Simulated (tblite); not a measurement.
## Run report: CH3Cl2OSn, geometry relaxation (part 1 of 2)

The run: geometry relaxation of CH3Cl2OSn, multiplicity 2. Method and program: IPEA1-xTB, R-SCC (tblite 0.8.0).

The geometry comes from this level: GFN2-xTB.

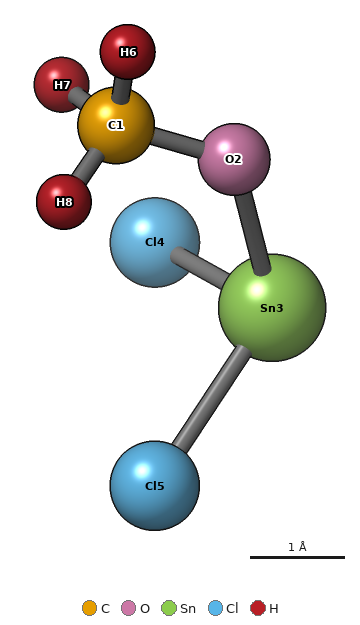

The input geometry (ball-and-stick view, seen at an oblique angle; atoms are numbered from 1 in the order of the input). Sticks mark near contacts. Bond lengths as drawn: Cl–Sn 2.41 Å, C–H 1.10 Å, C–O 1.37 Å and O–Sn 2.23 Å.

Input file (calc.py):
```python
"""IPEA1-xTB geometry optimisation with ASE"""
import json
import numpy as np
from ase import Atom, Atoms
from tblite.ase import TBLite
from ase.units import Hartree
from ase.units import Debye
from ase.optimize import LBFGS

molecule = Atoms([
    Atom("C", (-1.061460, -0.545930, -0.432810)),
    Atom("O", (0.232380, -0.940270, -0.629410)),
    Atom("Sn", (1.982920, 0.164990, 0.210520)),
    Atom("Cl", (1.525880, 0.291810, 2.574780)),
    Atom("Cl", (1.649280, 2.440140, -0.512010)),
    Atom("H", (-1.688300, -1.273530, -0.973170)),
    Atom("H", (-1.363210, -0.578920, 0.621280)),
    Atom("H", (-1.277510, 0.441710, -0.859170)),
])
start = molecule.get_positions()

molecule.calc = TBLite(method="IPEA1-xTB", charge=0, multiplicity=2, verbosity=0)
opt = LBFGS(molecule, trajectory="opt.traj", logfile="-")
done = opt.run(fmax=0.02, steps=400)
print("converged:", done, "after", opt.nsteps, "steps")
print(f"E: {molecule.get_potential_energy() / Hartree:.6f} Eh")
print(f"Dipole: {np.linalg.norm(molecule.get_dipole_moment()) / Debye:.4f} D")
print("Charges:", np.round(molecule.get_charges(), 4))
print("Final positions (angstrom):")
for a in molecule:
    print(f"{a.symbol:<2} {a.x:12.6f} {a.y:12.6f} {a.z:12.6f}")
print(f"largest displacement {np.linalg.norm(molecule.positions - start, axis=1).max():.4f} angstrom")
json.dump(dict(energy=molecule.get_potential_energy(), forces=molecule.get_forces().tolist(), dipole=molecule.get_dipole_moment().tolist(), charges=molecule.get_charges().tolist(),
               symbols=molecule.get_chemical_symbols(), start=start.tolist(), final=molecule.positions.tolist(), success=bool(done)), open("results.json", "w"))
```

Command:
```bash
python calc.py
```

The program's output:
```
Step     Time          Energy          fmax
LBFGS:    0 19:39:16     -546.156957        1.320876
LBFGS:    1 19:39:16     -546.204166        0.999853
LBFGS:    2 19:39:16     -546.268900        0.422447
LBFGS:    3 19:39:16     -546.276222        0.350051
LBFGS:    4 19:39:16     -546.289552        0.283901
LBFGS:    5 19:39:16     -546.295158        0.275694
LBFGS:    6 19:39:16     -546.303944        0.303303
LBFGS:    7 19:39:16     -546.308277        0.274939
LBFGS:    8 19:39:16     -546.314918        0.269652
LBFGS:    9 19:39:16     -546.321075        0.302394
LBFGS:   10 19:39:16     -546.326910        0.263181
LBFGS:   11 19:39:16     -546.331143        0.228880
LBFGS:   12 19:39:16     -546.334731        0.192074
LBFGS:   13 19:39:16     -546.338453        0.226722
LBFGS:   14 19:39:16     -546.342303        0.189965
LBFGS:   15 19:39:16     -546.345976        0.192277
LBFGS:   16 19:39:16     -546.350692        0.209597
LBFGS:   17 19:39:16     -546.357325        0.348299
LBFGS:   18 19:39:16     -546.365316        0.413069
LBFGS:   19 19:39:16     -546.372659        0.315868
LBFGS:   20 19:39:16     -546.376716        0.149336
LBFGS:   21 19:39:16     -546.378399        0.102967
LBFGS:   22 19:39:16     -546.379304        0.075303
LBFGS:   23 19:39:16     -546.379648        0.040836
LBFGS:   24 19:39:16     -546.379779        0.033099
LBFGS:   25 19:39:16     -546.379886        0.043532
LBFGS:   26 19:39:16     -546.380060        0.052372
LBFGS:   27 19:39:16     -546.380314        0.055604
LBFGS:   28 19:39:16     -546.380556        0.045962
LBFGS:   29 19:39:16     -546.380657        0.021587
LBFGS:   30 19:39:16     -546.380675        0.007065
converged: True after 30 steps
E: -20.079120 Eh
Dipole: 3.0460 D
Charges: [ 0.0435 -0.2669  0.2855 -0.1202 -0.1225  0.0857  0.0467  0.0482]
Final positions (angstrom):
C     -0.908624    -0.483110    -0.381920
O      0.328312    -1.008653    -0.663406
Sn     1.905071     0.056199     0.128125
Cl     1.230360     0.246899     2.401423
Cl     1.332766     2.276864    -0.507103
H     -1.653194    -1.127731    -0.869016
H     -1.162098    -0.480735     0.684763
H     -1.072613     0.520267    -0.792855
largest displacement 0.3562 angstrom
```

Trajectory as extended XYZ (Å, eV, eV/Å), 31 frames, from step=0 to step=30:
```
8
Properties=species:S:1:pos:R:3:forces:R:3 step=0 energy=-546.15696
C    -1.0615   -0.5459   -0.4328    0.4266   0.0738   0.0845
O     0.2324   -0.9403   -0.6294    1.1837   0.4550   0.3696
Sn    1.9829    0.1650    0.2105   -0.9998  -0.6473  -0.4854
Cl    1.5259    0.2918    2.5748   -0.0754   0.1135  -0.2415
Cl    1.6493    2.4401   -0.5120   -0.0960  -0.1746   0.1840
H    -1.6883   -1.2735   -0.9732   -0.0615   0.1463   0.0897
H    -1.3632   -0.5789    0.6213   -0.1872   0.0509  -0.0405
H    -1.2775    0.4417   -0.8592   -0.1904  -0.0176   0.0396
8
Properties=species:S:1:pos:R:3:forces:R:3 step=1 energy=-546.20417
C    -1.0554   -0.5449   -0.4316    0.4177  -0.0137   0.0132
O     0.2493   -0.9338   -0.6241    0.6305   0.4123   0.3154
Sn    1.9686    0.1557    0.2036   -0.7964  -0.4818  -0.3650
Cl    1.5248    0.2934    2.5713   -0.0760   0.0961  -0.2639
Cl    1.6479    2.4377   -0.5094   -0.0969  -0.2036   0.1764
H    -1.6892   -1.2714   -0.9719    0.1243   0.1905   0.1331
H    -1.3659   -0.5782    0.6207   -0.0977   0.0532  -0.0726
H    -1.2802    0.4415   -0.8586   -0.1055  -0.0530   0.0635
8
Properties=species:S:1:pos:R:3:forces:R:3 step=2 energy=-546.26890
C    -1.0316   -0.5451   -0.4304   -0.0488   0.2003   0.1394
O     0.2888   -0.9101   -0.6059   -0.3245   0.0022  -0.0053
Sn    1.9221    0.1273    0.1821   -0.0911   0.0068  -0.0045
Cl    1.5205    0.2990    2.5565   -0.0901   0.0508  -0.2876
Cl    1.6424    2.4263   -0.4993   -0.1100  -0.2466   0.1436
H    -1.6834   -1.2609   -0.9646    0.4127   0.0627   0.0649
H    -1.3720   -0.5752    0.6168    0.1363   0.0430  -0.1459
H    -1.2868    0.4387   -0.8552    0.1155  -0.1193   0.0955
8
Properties=species:S:1:pos:R:3:forces:R:3 step=3 energy=-546.27622
C    -1.0306   -0.5419   -0.4281   -0.0044   0.0772   0.0462
O     0.2883   -0.9083   -0.6045   -0.2685  -0.0317  -0.0251
Sn    1.9169    0.1249    0.1802   -0.0220   0.0050  -0.0026
Cl    1.5189    0.3002    2.5513   -0.0984   0.0503  -0.2549
Cl    1.6404    2.4219   -0.4965   -0.1167  -0.2157   0.1313
H    -1.6774   -1.2594   -0.9633    0.3471   0.0264   0.0369
H    -1.3707   -0.5744    0.6145    0.0837   0.0507   0.0261
H    -1.2858    0.4368   -0.8536    0.0793   0.0379   0.0421
8
Properties=species:S:1:pos:R:3:forces:R:3 step=4 energy=-546.28955
C    -1.0272   -0.5348   -0.4231    0.0150   0.0192   0.0133
O     0.2831   -0.9051   -0.6020    0.0697  -0.1294  -0.0773
Sn    1.9046    0.1188    0.1751    0.1398  -0.0579  -0.0374
Cl    1.5123    0.3044    2.5331   -0.1257   0.0521  -0.1317
Cl    1.6325    2.4068   -0.4866   -0.1379  -0.0975   0.0883
H    -1.6561   -1.2558   -0.9597    0.0505  -0.1318  -0.0891
H    -1.3668   -0.5709    0.6131   -0.0159   0.0646   0.2760
H    -1.2824    0.4366   -0.8499    0.0046   0.2807  -0.0422
8
Properties=species:S:1:pos:R:3:forces:R:3 step=5 energy=-546.29516
C    -1.0259   -0.5304   -0.4200    0.0102  -0.0301  -0.0265
O     0.2816   -0.9059   -0.6022    0.1402  -0.1138  -0.0649
Sn    1.9014    0.1152    0.1723    0.1919  -0.0990  -0.0624
Cl    1.5073    0.3071    2.5227   -0.1365   0.0510  -0.0702
Cl    1.6268    2.3984   -0.4807   -0.1456  -0.0393   0.0650
H    -1.6457   -1.2564   -0.9596   -0.0389  -0.1084  -0.0772
H    -1.3650   -0.5683    0.6162   -0.0223   0.0726   0.2650
H    -1.2806    0.4404   -0.8486    0.0011   0.2671  -0.0289
8
Properties=species:S:1:pos:R:3:forces:R:3 step=6 energy=-546.30394
C    -1.0238   -0.5229   -0.4149    0.0317  -0.0723  -0.0464
O     0.2812   -0.9094   -0.6039    0.1300  -0.0291  -0.0129
Sn    1.9005    0.1062    0.1657    0.2448  -0.1519  -0.0949
Cl    1.4950    0.3131    2.5027   -0.1470   0.0412   0.0231
Cl    1.6128    2.3824   -0.4686   -0.1511   0.0454   0.0226
H    -1.6276   -1.2590   -0.9606   -0.1626  -0.0004  -0.0087
H    -1.3615   -0.5619    0.6259    0.0210   0.0783   0.0711
H    -1.2767    0.4515   -0.8462    0.0332   0.0887   0.0460
8
Properties=species:S:1:pos:R:3:forces:R:3 step=7 energy=-546.30828
C    -1.0226   -0.5203   -0.4130    0.0483  -0.0605  -0.0400
O     0.2823   -0.9119   -0.6051    0.0696   0.0203   0.0165
Sn    1.9052    0.0998    0.1613    0.2231  -0.1363  -0.0851
Cl    1.4867    0.3166    2.4938   -0.1396   0.0289   0.0318
Cl    1.6036    2.3759   -0.4627   -0.1429   0.0483   0.0086
H    -1.6220   -1.2604   -0.9613   -0.1769   0.0795   0.0461
H    -1.3592   -0.5576    0.6313    0.0577   0.0658  -0.0638
H    -1.2740    0.4580   -0.8442    0.0609  -0.0460   0.0859
8
Properties=species:S:1:pos:R:3:forces:R:3 step=8 energy=-546.31492
C    -1.0195   -0.5177   -0.4110    0.0722  -0.0189  -0.0043
O     0.2851   -0.9153   -0.6068   -0.0227   0.0639   0.0407
Sn    1.9176    0.0873    0.1529    0.1433  -0.0558  -0.0339
Cl    1.4708    0.3225    2.4810   -0.1128   0.0007   0.0024
Cl    1.5864    2.3670   -0.4536   -0.1165   0.0079  -0.0058
H    -1.6177   -1.2607   -0.9613   -0.1629   0.1807   0.1164
H    -1.3543   -0.5496    0.6379    0.1044   0.0260  -0.2210
H    -1.2685    0.4665   -0.8392    0.0949  -0.2044   0.1055
8
Properties=species:S:1:pos:R:3:forces:R:3 step=9 energy=-546.32107
C    -1.0148   -0.5160   -0.4094    0.0824   0.0211   0.0220
O     0.2884   -0.9177   -0.6077   -0.0631   0.0573   0.0357
Sn    1.9326    0.0742    0.1442    0.0416   0.0514   0.0345
Cl    1.4532    0.3281    2.4688   -0.0771  -0.0318  -0.0445
Cl    1.5675    2.3585   -0.4450   -0.0820  -0.0508  -0.0175
H    -1.6174   -1.2577   -0.9592   -0.1304   0.2279   0.1500
H    -1.3479   -0.5414    0.6411    0.1206  -0.0245  -0.2504
H    -1.2615    0.4718   -0.8328    0.1080  -0.2506   0.0701
8
Properties=species:S:1:pos:R:3:forces:R:3 step=10 energy=-546.32691
C    -1.0083   -0.5147   -0.4080    0.0770   0.0387   0.0350
O     0.2919   -0.9191   -0.6080   -0.0413   0.0037   0.0031
Sn    1.9477    0.0625    0.1364   -0.0596   0.1478   0.0959
Cl    1.4349    0.3328    2.4566   -0.0415  -0.0619  -0.0819
Cl    1.5478    2.3498   -0.4372   -0.0472  -0.0991  -0.0304
H    -1.6207   -1.2507   -0.9546   -0.0916   0.2061   0.1357
H    -1.3400   -0.5341    0.6408    0.1054  -0.0708  -0.1439
H    -1.2533    0.4734   -0.8258    0.0988  -0.1644  -0.0135
8
Properties=species:S:1:pos:R:3:forces:R:3 step=11 energy=-546.33114
C    -1.0024   -0.5140   -0.4071    0.0621   0.0313   0.0252
O     0.2946   -0.9197   -0.6080    0.0168  -0.0606  -0.0350
Sn    1.9561    0.0578    0.1332   -0.1089   0.1693   0.1089
Cl    1.4226    0.3345    2.4481   -0.0267  -0.0738  -0.0775
Cl    1.5346    2.3431   -0.4334   -0.0320  -0.0993  -0.0423
H    -1.6258   -1.2422   -0.9491   -0.0649   0.1315   0.0848
H    -1.3333   -0.5309    0.6382    0.0743  -0.0850   0.0238
H    -1.2464    0.4715   -0.8220    0.0792  -0.0134  -0.0879
8
Properties=species:S:1:pos:R:3:forces:R:3 step=12 energy=-546.33473
C    -0.9966   -0.5130   -0.4060    0.0428   0.0171   0.0125
O     0.2973   -0.9212   -0.6085    0.0653  -0.1071  -0.0631
Sn    1.9600    0.0576    0.1330   -0.1205   0.1264   0.0801
Cl    1.4130    0.3340    2.4406   -0.0291  -0.0727  -0.0341
Cl    1.5242    2.3363   -0.4316   -0.0326  -0.0567  -0.0568
H    -1.6315   -1.2328   -0.9430   -0.0442   0.0451   0.0261
H    -1.3268   -0.5304    0.6365    0.0522  -0.0706   0.1593
H    -1.2396    0.4696   -0.8210    0.0660   0.1185  -0.1240
8
Properties=species:S:1:pos:R:3:forces:R:3 step=13 energy=-546.33845
C    -0.9896   -0.5112   -0.4042    0.0168   0.0054   0.0004
O     0.3008   -0.9250   -0.6104    0.0770  -0.1227  -0.0739
Sn    1.9621    0.0593    0.1339   -0.1178   0.0408   0.0232
Cl    1.4015    0.3324    2.4312   -0.0405  -0.0661   0.0382
Cl    1.5117    2.3276   -0.4304   -0.0412   0.0160  -0.0768
H    -1.6376   -1.2219   -0.9360   -0.0146  -0.0252  -0.0199
H    -1.3183   -0.5309    0.6375    0.0517  -0.0334   0.2182
H    -1.2306    0.4697   -0.8218    0.0686   0.1853  -0.1094
8
Properties=species:S:1:pos:R:3:forces:R:3 step=14 energy=-546.34230
C    -0.9815   -0.5082   -0.4017   -0.0053  -0.0016  -0.0052
O     0.3051   -0.9318   -0.6140    0.0351  -0.0998  -0.0633
Sn    1.9631    0.0610    0.1348   -0.1136  -0.0582  -0.0427
Cl    1.3864    0.3298    2.4205   -0.0541  -0.0590   0.1187
Cl    1.4955    2.3174   -0.4298   -0.0515   0.0961  -0.0992
H    -1.6436   -1.2099   -0.9282    0.0276  -0.0603  -0.0401
H    -1.3068   -0.5313    0.6422    0.0752   0.0203   0.1732
H    -1.2183    0.4729   -0.8238    0.0866   0.1625  -0.0413
8
Properties=species:S:1:pos:R:3:forces:R:3 step=15 energy=-546.34598
C    -0.9738   -0.5048   -0.3989   -0.0139  -0.0017  -0.0050
O     0.3090   -0.9403   -0.6188   -0.0341  -0.0544  -0.0399
Sn    1.9625    0.0614    0.1346   -0.1135  -0.1213  -0.0851
Cl    1.3702    0.3262    2.4118   -0.0609  -0.0554   0.1685
Cl    1.4781    2.3088   -0.4308   -0.0560   0.1446  -0.1137
H    -1.6483   -1.1991   -0.9212    0.0674  -0.0566  -0.0332
H    -1.2936   -0.5309    0.6493    0.1052   0.0735   0.0555
H    -1.2041    0.4786   -0.8260    0.1057   0.0714   0.0529
8
Properties=species:S:1:pos:R:3:forces:R:3 step=16 energy=-546.35069
C    -0.9647   -0.5006   -0.3956   -0.0092  -0.0019  -0.0023
O     0.3128   -0.9518   -0.6256   -0.1100  -0.0009  -0.0121
Sn    1.9586    0.0601    0.1332   -0.1127  -0.1418  -0.0992
Cl    1.3495    0.3204    2.4046   -0.0588  -0.0547   0.1826
Cl    1.4560    2.3013   -0.4348   -0.0529   0.1565  -0.1177
H    -1.6526   -1.1870   -0.9132    0.1014  -0.0299  -0.0107
H    -1.2751   -0.5292    0.6590    0.1280   0.1291  -0.1043
H    -1.1846    0.4868   -0.8277    0.1142  -0.0563   0.1636
```

Timing: the tblite run behind this (8 atoms in its input) took 0.68 s of wall time on one thread of Arm Neoverse V2. The host was shared with other jobs, which can slow a run.
